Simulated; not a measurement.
# Electroresistance of Zr/AlN/NbC, part 7 of 8

Both polarities of the barrier in Zr/AlN/NbC, relaxed and compared. The lower electrode is Zr hcp(0001), the upper one NbC rock salt(111); the barrier is AlN wurtzite(0001) (whole bilayers). In the first transport cell, after relaxation, the nearest pair of electrode and barrier is Zr–N at 2.50 Å, at a slant, at the lower face and C–N at 2.42 Å, along the normal, at the upper one. All share a net of side 3.13 Å, which strains the lower electrode by -3.1 %, the upper one by -1.6 % and the barrier by +0.0 %, against typed lattice constants near PBE's. The first steps treat the bulk electrodes alone.

PBE DFT, plane waves, PAW files (the session's first sound run).

So far. Step 6 (Conductance, polarity N face on the lower electrode …): G = 4.0e11 S/m² (1/G = 2.52 Ω µm²). The largest error estimate is 46 %, from the leads' potential steps. In the worse lead the potential repeats within 61 meV, which the program flags as too much for a lead, so G carries that doubt. By hand, Landauer's formula with T at one energy: G = (e²/h) ΣT / A = 3.874e-5 S × 8.5e-4 / 8.484 Å² = 3.9e11 S/m², with T summed over both spins.

## 8. T(E) of the junction, polarity Al face on the lower electrode, gap between the electrodes 12.87 Å

This step: PBE DFT, plane waves, PAW files; ballistic transmission by layer matching between semi-infinite leads.

System of this step: Zr/AlN/NbC. The cell holds 34 atoms: 11 Zr, 4 Al, 4 N, 8 C and 7 Nb. Its edges and angles: a = 3.130 Å, b = 3.130 Å, c = 71.481 Å, α = 90.0°, β = 90.0°, γ = 120.0°. Regions: left electrode, 11 atoms (11 Zr); barrier, 8 atoms (4 Al and 4 N); right electrode, 15 atoms (8 C and 7 Nb). Vacuum lies along c.

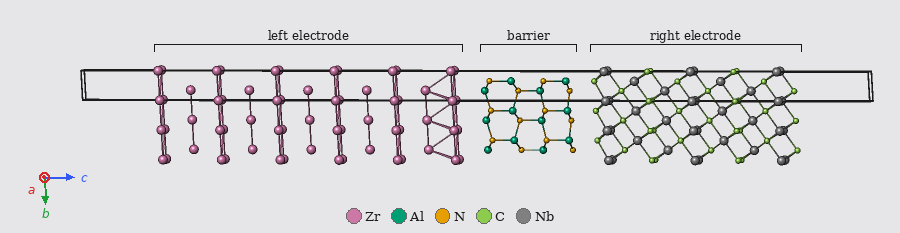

The cell of this step (zirconium pink, aluminium teal, nitrogen orange, carbon green, niobium grey). 1×3×1 cells are drawn. Some periodic images of atoms are drawn too.

A wide window again for the changed junction, to set beside the first polarity.

The input, input.yaml:

```yaml
crystal:
  lattice:
    - [3.13, 0.0, 0.0]
    - [-1.565, 2.7106595138, 0.0]
    - [0.0, 0.0, 71.4809141406]
  atoms:
    - { symbol: Zr, position: [0.0, 0.0, 0.0979282384] }
    - { symbol: Zr, position: [0.33333333, 0.66666667, 0.1352140085] }
    - { symbol: Zr, position: [0.0, 0.0, 0.1724997787] }
    - { symbol: Zr, position: [0.33333333, 0.66666667, 0.2097855488] }
    - { symbol: Zr, position: [0.0, 0.0, 0.247071319] }
    - { symbol: Zr, position: [0.33333333, 0.66666667, 0.2843570892] }
    - { symbol: Zr, position: [0.0, 0.0, 0.3216428593] }
    - { symbol: Zr, position: [0.33333333, 0.66666667, 0.3589286295] }
    - { symbol: Zr, position: [0.0, 0.0, 0.3962143996] }
    - { symbol: Zr, position: [0.33333333, 0.66666667, 0.4335001698] }
    - { symbol: Zr, position: [0.0, 0.0, 0.4698503262] }
    - { symbol: Al, position: [0.33333333, 0.66666667, 0.5087720905] }
    - { symbol: "N", position: [0.66666667, 0.33333333, 0.5166713399] }
    - { symbol: Al, position: [0.66666667, 0.33333333, 0.5442966821] }
    - { symbol: "N", position: [0.33333333, 0.66666667, 0.5513475286] }
    - { symbol: Al, position: [0.33333333, 0.66666667, 0.5790764956] }
    - { symbol: "N", position: [0.66666667, 0.33333333, 0.5852766328] }
    - { symbol: Al, position: [0.66666667, 0.33333333, 0.6138647021] }
    - { symbol: "N", position: [0.33333333, 0.66666667, 0.61669046] }
    - { symbol: C, position: [0.66666667, 0.33333333, 0.6499496381] }
    - { symbol: Nb, position: [0.0, 0.0, 0.6643941814] }
    - { symbol: C, position: [0.33333333, 0.66666667, 0.6826770722] }
    - { symbol: Nb, position: [0.66666667, 0.33333333, 0.700959963] }
    - { symbol: C, position: [0.0, 0.0, 0.7192428537] }
    - { symbol: Nb, position: [0.33333333, 0.66666667, 0.7375257445] }
    - { symbol: C, position: [0.66666667, 0.33333333, 0.7558086353] }
    - { symbol: Nb, position: [0.0, 0.0, 0.7740915261] }
    - { symbol: C, position: [0.33333333, 0.66666667, 0.7923744169] }
    - { symbol: Nb, position: [0.66666667, 0.33333333, 0.8106573077] }
    - { symbol: C, position: [0.0, 0.0, 0.8289401985] }
    - { symbol: Nb, position: [0.33333333, 0.66666667, 0.8472230893] }
    - { symbol: C, position: [0.66666667, 0.33333333, 0.86550598] }
    - { symbol: Nb, position: [0.0, 0.0, 0.8837888708] }
    - { symbol: C, position: [0.33333333, 0.66666667, 0.9020717616] }
kpoints:
  mp_grid: { grid: [12, 12, 1] }
scf:
  occupations: { method: fermi_dirac, width: 0.1 }
  max_iter: 150
hamiltonian:
  xc: pbe
output:
  transmission:
    kmesh: [12, 12]
    e_range: [-2, 3]
    de: 0.1
    leads: [[4, 6], [26, 28]]
  dos: { projected: true, e_range: [-6, 5], de: 0.05 }
  write_potential: true
  write_density: true
  volumetric_format: npy
```

Launch:

```bash
> dft run input.yaml --threads 4 --pin off --max-ram 12288MiB --backend cpu --events-out ev --progress --plain --runs-dir out
```

Numbers of over 12 decimals in the logs are rounded to 6 here.

Output:

```text
[...]
Crystal: 34 atoms, lattice volume = 606.470 Å³
Basis set: ecut = 420 eV, 11759 PW (Γ)
Bands: 178, of which v1, the nominal top of the filled ones, is band 144 counted from 1 (143 counted from 0)
Symmetry: 6 space group operations
[...]
k-points: 19 of 144 (time reversal used)
[...]
SCF iter   1: F=—  HF=-83592.610813 eV  |F-HF|=—  |Δ(HF+E_count)|=         —  Δρ=2.45e-2  dr2=1.32e3  ethr=1.77e-3  ⟨swp⟩=8.6  Hψ=16099  notcnv=0
[...]
SCF iter  13: F=-83590.199265 eV  HF=-83590.199265 eV  |F-HF|=5.22e-8  |Δ(HF+E_count)|=   2.40e-8  Δρ=9.79e-7  dr2=5.72e-8  ethr=3.48e-11  ⟨swp⟩=6.6  Hψ=12006  notcnv=0
SCF 1 converged in 13 iterations: F = -83590.199265 eV  dr2 = 5.72e-8
[...]
transmission: 143 of 1425 steps passed
transmission: 285 of 1425 steps passed
[...]
transmission: 1425 of 1425 steps passed
[...]
SCF converged after 13 iterations
Free energy (F): -83590.199265 eV
[...]
Internal energy: -83589.422838 eV  (E = F + TS)
E sigma→0 (E₀):  -83589.811051 eV
Entropy (-TS):   -0.776427 eV (-22.836 meV/atom)
Fermi energy:    10.936667 eV
[...]
--- Band table (eV; the first three rows and the last of 19) ---
  k-point 0: bands = [... 140 lower, 11.0755, 11.1983, 11.2779, 11.3087, 11.3087, 11.3419, 11.3789, 11.4290, ... 30 higher]
  k-point 1: bands = [... 140 lower, 11.2035, 11.2459, 11.2632, 11.2990, 11.3180, 11.3508, 11.4125, 11.5169, ... 30 higher]
  k-point 2: bands = [... 140 lower, 10.8899, 10.9108, 10.9506, 11.0347, 11.0720, 11.0967, 11.1776, 11.2039, ... 30 higher]
  k-point 18: bands = [... 140 lower, 10.5233, 10.6890, 11.0113, 11.0197, 11.0287, 11.0472, 11.0619, 11.0863, ... 30 higher]
--- Transmission ---
  basis      : 73 plane waves across, 75 finite elements along
  points     : 19, standing for a mesh of 12 x 12
[...]
channels       : 6.597222e-1 a spin
[...]
slowest decay  : 0.0244 /Å at (0.4167, 0.0833)
[...]
channels       : 1.250000e0 a spin
[...]
slowest decay  : 0.3510 /Å at (0.3333, 0.3333)
  junction   : crystal 0 to crystal 1, 19.69 to 55.21 Å
    transmission   : 4.463723e-2 a spin
[...]
```

Run time: 4.1 min. Hardware: 4 threads of Arm Neoverse V1, shared host; peak memory 3.7 GiB; 15 min of CPU time.

Numbers from this step:

```yaml
free_energy: -83590.1993 eV
fermi_energy: 10.94 eV
transmission_at_the_fermi_level_a_spin_zone_mean: 0.04464
channels_of_the_lower_lead: 0.6597
channels_of_the_upper_lead: 1.25
potential_step_in_the_lower_lead: 61.4 meV
potential_step_in_the_upper_lead: 15.3 meV
```

One spin. The transmission, zone mean by energy, zero at the Fermi level:

| energy (eV) | transmission, zone mean |
| --- | --- |
| -2.00 | 0.0257 |
| -1.60 | 0.00213 |
| -1.40 | 0.0296 |
| -1.20 | 0.0395 |
| -1.10 | 0.0635 |
| -0.80 | 0.0139 |
| -0.50 | 0.0219 |
| -0.40 | 0.0406 |
| -0.10 | 0.0325 |
| 0.00 | 0.0446 |
| 0.10 | 0.107 |
| 0.30 | 0.00925 |
| 0.70 | 0.00234 |
| 1.10 | 6.9e-4 |
| 1.50 | 2.9e-4 |
| 1.80 | 3.1e-4 |
| 2.20 | 2.3e-4 |
| 2.60 | 1.4e-4 |
| 3.00 | 6.0e-5 |

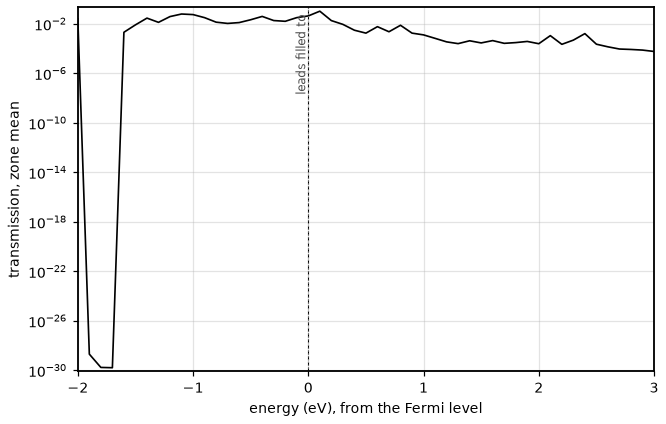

Transmission, zone mean against energy.

One spin. The open channels, zone mean by energy, zero at the Fermi level:

```csv
energy (eV),lower lead,upper lead
-2.00,0.868,0.458
-1.70,0.493,0.333
-1.40,0.826,0.514
-1.10,0.938,0.604
-0.80,1.35,0.938
-0.50,0.854,1.01
-0.20,0.535,1.21
0.00,0.660,1.25
0.10,0.896,1.33
0.40,1.26,1.39
0.60,1.15,1.39
0.90,1.06,1.72
1.20,1.01,1.81
1.50,0.951,1.51
1.80,1.12,1.93
2.10,1.12,2.17
2.40,0.993,1.56
2.70,1.28,1.27
3.00,1.09,1.15
```

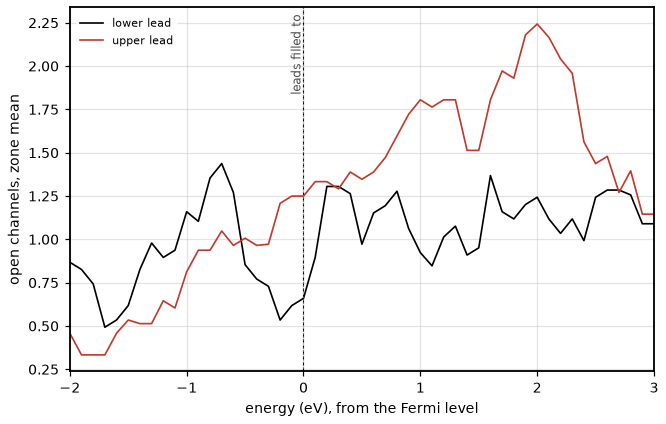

Open channels, zone mean, plotted against energy.

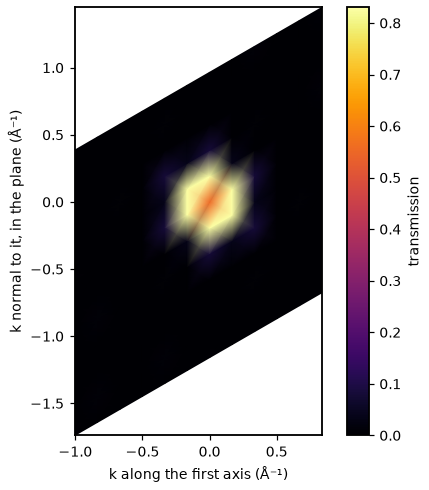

Transmission over k1 and k2. At 0.0000 eV from the Fermi level.

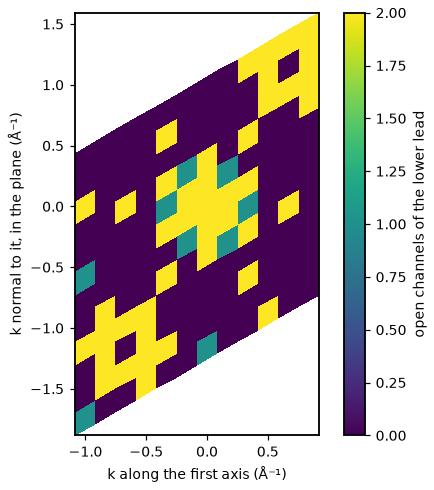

Open channels of the lower lead over k1 and k2. At 0.0000 eV from the Fermi level.

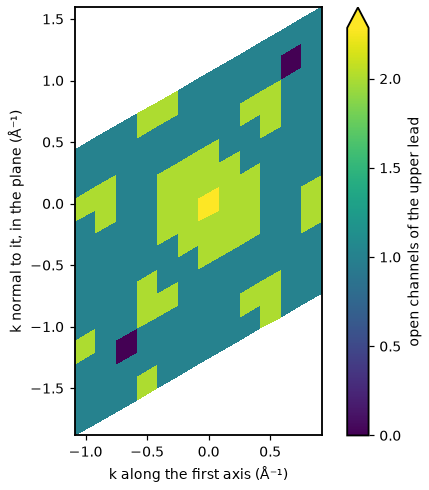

Open channels of the upper lead over k1 and k2. At 0.0000 eV from the Fermi level.

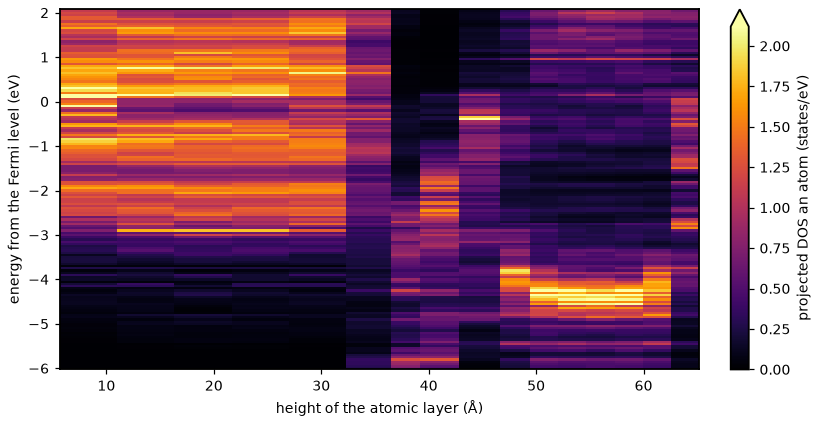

Projected DOS an atom over height of the atomic layer and energy from the Fermi level. Layers: Zr Zr Zr Zr Zr Zr Zr Zr Zr Zr Zr Al N Al N AlN AlN C Nb C Nb C Nb C Nb C Nb C Nb C Nb C; projections on atoms miss part of the total, and the computed bands can run out at the top of the range; a column is the mean of 2 neighbouring layers, the last of those left over.

At the Fermi level the transmission is 0.045, as a zone mean for one spin on this coarse mesh. At the Fermi level the layers of this cell's barrier hold from 0.031 to 0.71 states an eV and atom. In the worse lead the potential repeats within 61 meV, which the program flags as too much for a lead, so G carries that doubt.

## 9. Conductance on a fine mesh, polarity Al face on the lower electrode, gap between the electrodes 12.87 Å

The conductance of the changed junction, on the mesh and energies of the first conductance run.

input.yaml, as its differences from that of step 8:

```diff
@@ -49,9 +49,5 @@
   transmission:
-    kmesh: [12, 12]
-    e_range: [-2, 3]
-    de: 0.1
+    kmesh: [30, 30]
+    e_range: [-0.26, 0.27]
+    de: 0.0375
     leads: [[4, 6], [26, 28]]
-  dos: { projected: true, e_range: [-6, 5], de: 0.05 }
-  write_potential: true
-  write_density: true
-  volumetric_format: npy
```

Output:

```text
[...]
Crystal: 34 atoms, lattice volume = 606.470 Å³
Basis set: ecut = 420 eV, 11759 PW (Γ)
Bands: 178, of which v1, the nominal top of the filled ones, is band 144 counted from 1 (143 counted from 0)
Symmetry: 6 space group operations
[...]
k-points: 19 of 144 (time reversal used)
[...]
SCF iter   1: F=—  HF=-83592.610813 eV  |F-HF|=—  |Δ(HF+E_count)|=         —  Δρ=2.45e-2  dr2=1.32e3  ethr=1.77e-3  ⟨swp⟩=8.6  Hψ=16099  notcnv=0
[...]
SCF iter  13: F=-83590.199265 eV  HF=-83590.199265 eV  |F-HF|=5.22e-8  |Δ(HF+E_count)|=   2.40e-8  Δρ=9.79e-7  dr2=5.72e-8  ethr=3.48e-11  ⟨swp⟩=6.6  Hψ=12006  notcnv=0
SCF 1 converged in 13 iterations: F = -83590.199265 eV  dr2 = 5.72e-8
[...]
transmission: 625 of 6188 steps passed
transmission: 1238 of 6188 steps passed
[...]
transmission: 6188 of 6188 steps passed
SCF converged after 13 iterations
Free energy (F): -83590.199265 eV
[...]
Internal energy: -83589.422838 eV  (E = F + TS)
E sigma→0 (E₀):  -83589.811051 eV
Entropy (-TS):   -0.776427 eV (-22.836 meV/atom)
Fermi energy:    10.936667 eV
[...]
--- Band table (eV; the first three rows and the last of 19) ---
  k-point 0: bands = [... 140 lower, 11.0755, 11.1983, 11.2779, 11.3087, 11.3087, 11.3419, 11.3789, 11.4290, ... 30 higher]
  k-point 1: bands = [... 140 lower, 11.2035, 11.2459, 11.2632, 11.2990, 11.3180, 11.3508, 11.4125, 11.5169, ... 30 higher]
  k-point 2: bands = [... 140 lower, 10.8899, 10.9108, 10.9506, 11.0347, 11.0720, 11.0967, 11.1776, 11.2039, ... 30 higher]
  k-point 18: bands = [... 140 lower, 10.5233, 10.6890, 11.0113, 11.0197, 11.0287, 11.0472, 11.0619, 11.0863, ... 30 higher]
--- Transmission ---
  basis      : 73 plane waves across, 68 finite elements along
  points     : 91, standing for a mesh of 30 x 30
[...]
filled         : 32.4 meV under the level at which it is neutral
    channels       : 7.388889e-1 a spin
[...]
slowest decay  : 0.0100 /Å at (0.4333, 0.0000)
[...]
filled         : 6.2 meV over the level at which it is neutral
    channels       : 1.220000e0 a spin
[...]
slowest decay  : 0.2146 /Å at (0.3333, 0.3000)
  junction   : crystal 0 to crystal 1, 19.69 to 55.21 Å
    transmission   : 4.823182e-2 a spin
[...]
resistance     : 2.0658e-2 Ω µm² beyond half of each lead's own
```

Run time: 6.5 min. Hardware: 4 threads; peak memory 3.2 GiB.

Numbers from this step:

* transmission at the Fermi level (a spin, zone mean): 0.04823
* channels of the lower lead: 0.7389
* channels of the upper lead: 1.22
* ballistic conductance of the lower lead: 6.95e14 S/m²
* junction conductance: 4.58e13 S/m²
* error estimates by source, in the log's order: 1, 1.7, 9.9, 100.3, 16.9 %
* resistance-area product beyond the leads: 0.02066 Ω um²

One spin. Transmission, zone mean against energy, zero at the Fermi level:

```
energy (eV)  transmission, zone mean
     -0.260                   0.0241
     -0.223                   0.0268
     -0.185                   0.0264
     -0.147                   0.0321
     -0.110                   0.0335
     -0.072                   0.0368
     -0.035                   0.0420
      0.003                   0.0482
      0.040                   0.0580
      0.077                   0.0799
      0.115                    0.113
      0.152                   0.0485
      0.190                   0.0192
      0.228                   0.0120
      0.265                  0.00994
```

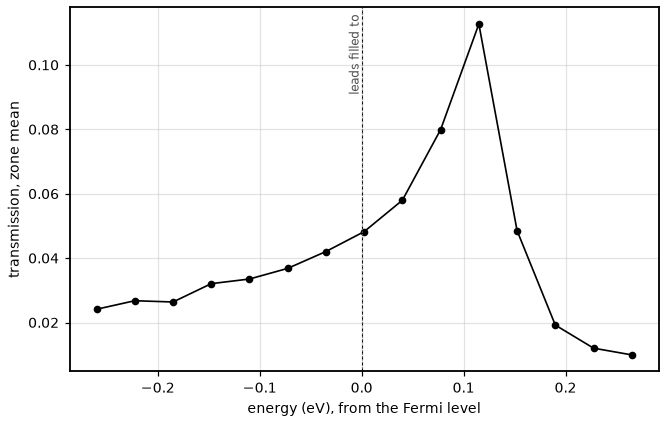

Transmission, zone mean against energy.

One spin. The open channels, zone mean by energy, zero at the Fermi level:

| energy (eV) | lower lead | upper lead |
| --- | --- | --- |
| -0.260 | 0.63 | 1.11 |
| -0.223 | 0.617 | 1.11 |
| -0.185 | 0.626 | 1.13 |
| -0.147 | 0.672 | 1.14 |
| -0.110 | 0.659 | 1.14 |
| -0.072 | 0.586 | 1.15 |
| -0.035 | 0.666 | 1.23 |
| 0.003 | 0.739 | 1.22 |
| 0.040 | 0.852 | 1.23 |
| 0.077 | 1.06 | 1.24 |
| 0.115 | 1.18 | 1.25 |
| 0.152 | 1.21 | 1.27 |
| 0.190 | 1.22 | 1.27 |
| 0.228 | 1.22 | 1.29 |
| 0.265 | 1.28 | 1.29 |

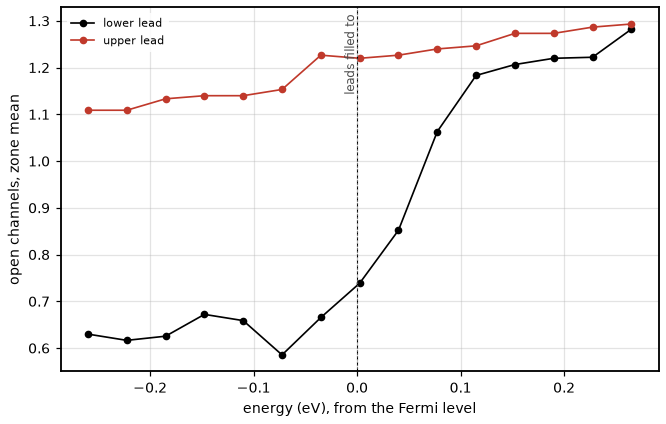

Open channels, zone mean against energy.

(Continued in part 8 of 8.)

[Logs are printed without paths, hosts, clocks, repeated set-up lines and the standing remarks that a program may print on its own settings, such as how far it seeks lower states.]

[Hosts, paths, dates, database ids (printed as entryN), source tags and the programs' standing remarks are cut or masked in the printed files.]
